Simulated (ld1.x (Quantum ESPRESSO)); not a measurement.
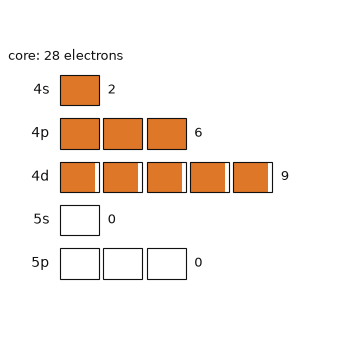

The valence shells of the reference configuration: a box for each of the 2l + 1 orbitals, shaded by the share of the shell that is filled, with the electron count at the right.

Pseudopotential generation for Ag (part 1 of 2)

Silver (Ag, Z = 47), core [Ar] 3d10, reference valence 4s2 4p6 4d9 5s0 5p0 (an ion of charge +2), valence charge 19. Computed at this level: RRKJ potential, PBEsol, scalar-relativistic, made with ld1.x (Quantum ESPRESSO) 7.5.

### The input
```
 &input
   title='Ag', zed=47., rel=1, dft='PBESOL', iswitch=3,
   config='[Kr] 4d9 5s0 5p0',
   nld=3, rlderiv=1.70, eminld=-11.0, emaxld=5.0, deld=0.04
 /
 &inputp
   pseudotype=2, tm=.false., rho0=0.01, lloc=0,
   nlcc=.true., new_core_ps=.true., rcore=0.85,
   file_pseudopw='Ag.UPF', file_wfcaegen='ae.wfc', file_wfcncgen='nc.wfc', file_beta='beta', file_chi='chi'
 /
3
4P  2  1   6.00   0.00  1.14  1.14  0.0
4D  3  2   9.00   0.00  1.54  1.54  0.0
4S  1  0   2.00   0.00  0.84  0.84  0.0
 &test
   configts(1)='4s2 4p6 4d9 5s0 5p0'
 /
```

### Input of the test run
```
 &input
   title='Ag', zed=47., rel=1, dft='PBESOL', iswitch=2,
   config='[Kr] 4d9 5s0 5p0'
 /
 &test
   file_pseudo='Ag.UPF', nconf=8,
   configts(1)='4s2 4p6 4d9 5s0 5p0',
   configts(2)='4s2 4p6 4d10 5s1 5p0',
   configts(3)='4s2 4p6 4d10 5s0 5p0',
   configts(4)='4s2 4p6 4d8 5s0 5p0',
   configts(5)='4s2 4p6 4d10 5s0.5 5p0',
   configts(6)='4s2 4p5 4d10 5s1 5p0',
   configts(7)='4s1 4p6 4d10 5s1 5p0',
   configts(8)='4s2 4p6 4d9 5s2 5p0'
 /
```

Run as:
```bash
ld1.x < Ag.in > Ag.out
```

### The program's output
```
     Program LD1 v.7.5
     --------------------------- All-electron run ----------------------------

     Ag
     scalar relativistic calculation

     atomic number is 47.00
     dft =PBESOL   lsd =0 sic =0 latt =0  beta=0.20 tr2=1.0E-14
     Exchange-correlation= PBESOL
                           (   1   4  10   8   0   0   0)
     mesh =1237 r(mesh) =  99.46963 a.u. xmin = -7.00 dx = 0.01250
     1 Ry =  13.60569312 eV, c = 137.03599908

     n l     nl                  e(Ry)          e(Ha)          e(eV)
     1 0     1S 1( 2.00)     -1862.3869      -931.1935    -25339.0649
     2 0     2S 1( 2.00)      -275.6537      -137.8269     -3750.4599
     2 1     2P 1( 6.00)      -247.4703      -123.7352     -3367.0050
     3 0     3S 1( 2.00)       -51.8809       -25.9404      -705.8755
     3 1     3P 1( 6.00)       -42.6258       -21.3129      -579.9532
     4 0     4S 1( 2.00)        -8.6357        -4.3179      -117.4948
     4 1     4P 1( 6.00)        -5.9466        -2.9733       -80.9071
     3 2     3D 1(10.00)       -28.0202       -14.0101      -381.2337
     4 2     4D 1( 9.00)        -2.1231        -1.0615       -28.8856
     5 0     5S 1( 0.00)        -1.5220        -0.7610       -20.7076
     5 1     5P 1( 0.00)        -1.0428        -0.5214       -14.1883

     final scf error:  2.4E-15 reached in  36 iterations

     Etot =  -10624.815478 Ry,   -5312.407739 Ha, -144557.978886 eV

     Ekin =   11037.453922 Ry,    5518.726961 Ha,  150172.210919 eV
     Encl =  -25614.351987 Ry,  -12807.175993 Ha, -348501.012675 eV
     Eh   =    4243.826120 Ry,    2121.913060 Ha,   57740.195857 eV
     Exc  =    -291.743533 Ry,    -145.871767 Ha,   -3969.372987 eV

     normalization and overlap integrals

     s(1S/1S) =  1.000000  <r> =   0.0311  <r2> =    0.0013  r(max) =   0.0202
     s(2S/2S) =  1.000000  <r> =   0.1350  <r2> =    0.0215  r(max) =   0.1136
     s(2P/2P) =  1.000000  <r> =   0.1177  <r2> =    0.0169  r(max) =   0.0907
     s(3S/3S) =  1.000000  <r> =   0.3688  <r2> =    0.1556  r(max) =   0.3328
     s(3P/3P) =  1.000000  <r> =   0.3678  <r2> =    0.1571  r(max) =   0.3246
     s(4S/4S) =  1.000000  <r> =   0.9097  <r2> =    0.9377  r(max) =   0.8186
     s(4P/4P) =  1.000000  <r> =   0.9952  <r2> =    1.1345  r(max) =   0.8714
     s(3D/3D) =  1.000000  <r> =   0.3459  <r2> =    0.1426  r(max) =   0.2725
     s(4D/4D) =  1.000000  <r> =   1.3088  <r2> =    2.0519  r(max) =   1.0252
     s(5S/5S) =  1.000000  <r> =   2.5187  <r2> =    7.1507  r(max) =   2.1976
     s(5P/5P) =  1.000000  <r> =   3.0676  <r2> =   10.6383  r(max) =   2.6508

     ------------------------ End of All-electron run ------------------------

     --------------------- Generating NC pseudopotential ---------------------

      Generating local pot.: lloc=0, matching radius rcloc =   0.8400

      Computing core charge for nlcc:

       r > 0.86 : true rho core
      Core charge pseudized with two Bessel functions
      Integrated core pseudo-charge :   4.60

      Wfc   4P  rcut= 1.133  Estimated cut-off energy=      139.17 Ry
      This function has    0 nodes for 0 < r <    1.133

      Wfc   4D  rcut= 1.529  Estimated cut-off energy=      100.21 Ry
      This function has    0 nodes for 0 < r <    1.529

     ------------------- End of pseudopotential generation -------------------

     --------------------------- All-electron run ----------------------------

     Ag
     scalar relativistic calculation

     atomic number is 47.00
     dft =PBESOL   lsd =0 sic =0 latt =0  beta=0.20 tr2=1.0E-14
     Exchange-correlation= PBESOL
                           (   1   4  10   8   0   0   0)
     mesh =1237 r(mesh) =  99.46963 a.u. xmin = -7.00 dx = 0.01250
     1 Ry =  13.60569312 eV, c = 137.03599908

     n l     nl                  e(Ry)          e(Ha)          e(eV)
     1 0     1S 1( 2.00)     -1862.3869      -931.1935    -25339.0649
     2 0     2S 1( 2.00)      -275.6537      -137.8269     -3750.4599
     2 1     2P 1( 6.00)      -247.4703      -123.7352     -3367.0050
     3 0     3S 1( 2.00)       -51.8809       -25.9404      -705.8755
     3 1     3P 1( 6.00)       -42.6258       -21.3129      -579.9532
     4 0     4S 1( 2.00)        -8.6357        -4.3179      -117.4948
     4 1     4P 1( 6.00)        -5.9466        -2.9733       -80.9071
     3 2     3D 1(10.00)       -28.0202       -14.0101      -381.2337
     4 2     4D 1( 9.00)        -2.1231        -1.0615       -28.8856
     5 0     5S 1( 0.00)        -1.5220        -0.7610       -20.7076
     5 1     5P 1( 0.00)        -1.0428        -0.5214       -14.1883

     final scf error:  2.4E-15 reached in  36 iterations

     Etot =  -10624.815478 Ry,   -5312.407739 Ha, -144557.978886 eV

     Ekin =   11037.453922 Ry,    5518.726961 Ha,  150172.210919 eV
     Encl =  -25614.351987 Ry,  -12807.175993 Ha, -348501.012675 eV
     Eh   =    4243.826120 Ry,    2121.913060 Ha,   57740.195857 eV
     Exc  =    -291.743533 Ry,    -145.871767 Ha,   -3969.372987 eV

     normalization and overlap integrals

     s(1S/1S) =  1.000000  <r> =   0.0311  <r2> =    0.0013  r(max) =   0.0202
     s(2S/2S) =  1.000000  <r> =   0.1350  <r2> =    0.0215  r(max) =   0.1136
     s(2P/2P) =  1.000000  <r> =   0.1177  <r2> =    0.0169  r(max) =   0.0907
     s(3S/3S) =  1.000000  <r> =   0.3688  <r2> =    0.1556  r(max) =   0.3328
     s(3P/3P) =  1.000000  <r> =   0.3678  <r2> =    0.1571  r(max) =   0.3246
     s(4S/4S) =  1.000000  <r> =   0.9097  <r2> =    0.9377  r(max) =   0.8186
     s(4P/4P) =  1.000000  <r> =   0.9952  <r2> =    1.1345  r(max) =   0.8714
     s(3D/3D) =  1.000000  <r> =   0.3459  <r2> =    0.1426  r(max) =   0.2725
     s(4D/4D) =  1.000000  <r> =   1.3088  <r2> =    2.0519  r(max) =   1.0252
     s(5S/5S) =  1.000000  <r> =   2.5187  <r2> =    7.1507  r(max) =   2.1976
     s(5P/5P) =  1.000000  <r> =   3.0676  <r2> =   10.6383  r(max) =   2.6508

     ------------------------ End of All-electron run ------------------------

     Computing logarithmic derivative in   1.70084
     Computing logarithmic derivative in   1.70084
     Computing the partial wave expansion
       no projector for channel:   0
     R is outside the sphere for l=    1 j= 0.00
     R is outside the sphere for l=    2 j= 0.00

     ---------------------- Testing the pseudopotential ----------------------

     Ag
     scalar relativistic calculation

     atomic number is 47.00   valence charge is 19.00
     dft =PBESOL   lsd =0 sic =0 latt =0  beta=0.20 tr2=1.0E-14
     mesh =1237 r(mesh) =  99.46963 xmin = -7.00 dx = 0.01250

     n l     nl             e AE (Ry)        e PS (Ry)    De AE-PS (Ry)
     1 0     4S   1( 2.00)       -8.63571       -8.63592        0.00021
     2 1     4P   1( 6.00)       -5.94656       -5.94659        0.00003
     3 2     4D   1( 9.00)       -2.12305       -2.12306        0.00001
     2 0     5S   1( 0.00)       -1.52198       -1.53426        0.01228  !
     3 1     5P   1( 0.00)       -1.04282       -1.04686        0.00404

     eps = 8.9E-15  iter = 15

     Etot =  -10624.815478 Ry,   -5312.407739 Ha, -144557.978886 eV
     Etotps =  -301.946940 Ry,    -150.973470 Ha,   -4108.197399 eV

     Ekin =     105.930199 Ry,      52.965099 Ha,    1441.253780 eV
     Encl =    -585.848639 Ry,    -292.924319 Ha,   -7970.876794 eV
     Ehrt =     225.941322 Ry,     112.970661 Ha,    3074.088295 eV
     Ecxc =     -40.166203 Ry,     -20.083102 Ha,    -546.489035 eV
     (Ecc =     -11.339141 Ry,      -5.669571 Ha,    -154.276879 eV)
     Epseu=      -7.803619 Ry,      -3.901809 Ha,    -106.173645 eV

     ---------------------- End of pseudopotential test ----------------------
```

### Output of the test run (extracts)
```
     ---------------------- Testing the pseudopotential ----------------------

     Ag
     scalar relativistic calculation

     atomic number is 47.00   valence charge is 19.00
     dft =PBESOL   lsd =0 sic =0 latt =0  beta=0.20 tr2=1.0E-14
     mesh =1237 r(mesh) =  99.46963 xmin = -7.00 dx = 0.01250

     n l     nl             e AE (Ry)        e PS (Ry)    De AE-PS (Ry)
     1 0     4S   1( 2.00)       -8.63571       -8.63592        0.00021
     2 1     4P   1( 6.00)       -5.94656       -5.94659        0.00003
     3 2     4D   1( 9.00)       -2.12305       -2.12306        0.00001
     2 0     5S   1( 0.00)       -1.52198       -1.53426        0.01228  !
     3 1     5P   1( 0.00)       -1.04282       -1.04686        0.00404

     eps = 4.6E-15  iter = 13

     Etot =  -10624.815478 Ry,   -5312.407739 Ha, -144557.978886 eV
     Etotps =  -301.946936 Ry,    -150.973468 Ha,   -4108.197352 eV

     Ekin =     105.930201 Ry,      52.965101 Ha,    1441.253810 eV
     Encl =    -585.848636 Ry,    -292.924318 Ha,   -7970.876756 eV
     Ehrt =     225.941321 Ry,     112.970660 Ha,    3074.088271 eV
     Ecxc =     -40.166203 Ry,     -20.083102 Ha,    -546.489032 eV
     (Ecc =     -11.339141 Ry,      -5.669571 Ha,    -154.276879 eV)
     Epseu=      -7.803619 Ry,      -3.901809 Ha,    -106.173645 eV

     ---------------------- End of pseudopotential test ----------------------

     ---------------------- Testing the pseudopotential ----------------------

     Ag
     scalar relativistic calculation

     atomic number is 47.00   valence charge is 19.00
     dft =PBESOL   lsd =0 sic =0 latt =0  beta=0.20 tr2=1.0E-14
     mesh =1237 r(mesh) =  99.46963 xmin = -7.00 dx = 0.01250

     n l     nl             e AE (Ry)        e PS (Ry)    De AE-PS (Ry)
     1 0     4S   1( 2.00)       -6.98002       -6.97623       -0.00379
     2 1     4P   1( 6.00)       -4.30063       -4.29680       -0.00383
     3 2     4D   1(10.00)       -0.54776       -0.54443       -0.00332
     2 0     5S   1( 1.00)       -0.32490       -0.32898        0.00408
     3 1     5P   1( 0.00)       -0.04913       -0.04862       -0.00050

     eps = 2.0E-15  iter = 17

     Etot =  -10627.010055 Ry,   -5313.505027 Ha, -144587.837622 eV
     Etotps =  -304.147829 Ry,    -152.073914 Ha,   -4138.142022 eV
     dEtot_ae =      -2.194577 Ry
     dEtot_ps =      -2.200893 Ry,   Delta E=       0.006316 Ry

     Ekin =     107.499078 Ry,      53.749539 Ha,    1462.599465 eV
     Encl =    -617.559544 Ry,    -308.779772 Ha,   -8402.325638 eV
     Ehrt =     255.111972 Ry,     127.555986 Ha,    3470.975201 eV
     Ecxc =     -41.471539 Ry,     -20.735769 Ha,    -564.249030 eV
     (Ecc =     -11.339141 Ry,      -5.669571 Ha,    -154.276879 eV)
     Epseu=      -7.727796 Ry,      -3.863898 Ha,    -105.142020 eV

     ---------------------- End of pseudopotential test ----------------------

     ---------------------- Testing the pseudopotential ----------------------

     Ag
     scalar relativistic calculation

     atomic number is 47.00   valence charge is 19.00
     dft =PBESOL   lsd =0 sic =0 latt =0  beta=0.20 tr2=1.0E-14
     mesh =1237 r(mesh) =  99.46963 xmin = -7.00 dx = 0.01250

     n l     nl             e AE (Ry)        e PS (Ry)    De AE-PS (Ry)
     1 0     4S   1( 2.00)       -7.58383       -7.58444        0.00061
     2 1     4P   1( 6.00)       -4.90698       -4.90715        0.00017
     3 2     4D   1(10.00)       -1.14970       -1.14981        0.00011
     2 0     5S   1( 0.00)       -0.82558       -0.83361        0.00803  !
     3 1     5P   1( 0.00)       -0.45342       -0.45527        0.00185

     eps = 3.7E-15  iter = 13

     Etot =  -10626.440783 Ry,   -5313.220392 Ha, -144580.092288 eV
     Etotps =  -303.572440 Ry,    -151.786220 Ha,   -4130.313456 eV
     dEtot_ae =      -1.625305 Ry
     dEtot_ps =      -1.625504 Ry,   Delta E=       0.000199 Ry

     Ekin =     107.853695 Ry,      53.926847 Ha,    1467.424273 eV
     Encl =    -606.280174 Ry,    -303.140087 Ha,   -8248.861988 eV
     Ehrt =     243.827964 Ry,     121.913982 Ha,    3317.448447 eV
     Ecxc =     -41.137004 Ry,     -20.568502 Ha,    -559.697447 eV
     (Ecc =     -11.339141 Ry,      -5.669571 Ha,    -154.276879 eV)
     Epseu=      -7.836921 Ry,      -3.918460 Ha,    -106.626740 eV

     ---------------------- End of pseudopotential test ----------------------

     ---------------------- Testing the pseudopotential ----------------------

     Ag
     scalar relativistic calculation

     atomic number is 47.00   valence charge is 19.00
     dft =PBESOL   lsd =0 sic =0 latt =0  beta=0.20 tr2=1.0E-14
     mesh =1237 r(mesh) =  99.46963 xmin = -7.00 dx = 0.01250

     n l     nl             e AE (Ry)        e PS (Ry)    De AE-PS (Ry)
     1 0     4S   1( 2.00)       -9.81848       -9.81758       -0.00090
     2 1     4P   1( 6.00)       -7.11152       -7.11077       -0.00076
     3 2     4D   1( 8.00)       -3.21369       -3.21283       -0.00085
     2 0     5S   1( 0.00)       -2.30154       -2.31916        0.01762  !
     3 1     5P   1( 0.00)       -1.72883       -1.73592        0.00709  !

     eps = 6.4E-15  iter = 15

     Etot =  -10622.156167 Ry,   -5311.078084 Ha, -144521.797113 eV
     Etotps =  -299.287682 Ry,    -149.643841 Ha,   -4072.016360 eV
     dEtot_ae =       2.659311 Ry
     dEtot_ps =       2.659254 Ry,   Delta E=       0.000057 Ry

     Ekin =     103.125536 Ry,      51.562768 Ha,    1403.094393 eV
     Encl =    -562.670625 Ry,    -281.335312 Ha,   -7655.523848 eV
     Ehrt =     206.972802 Ry,     103.486401 Ha,    2816.008435 eV
     Ecxc =     -39.016365 Ry,     -19.508183 Ha,    -530.844692 eV
     (Ecc =     -11.339141 Ry,      -5.669571 Ha,    -154.276879 eV)
     Epseu=      -7.699031 Ry,      -3.849515 Ha,    -104.750649 eV

     ---------------------- End of pseudopotential test ----------------------
```

(Continued in part 2.) Outcome of the run: generated.

Timing: the calculation behind this needed 1.7 s on one thread (processor not recorded).
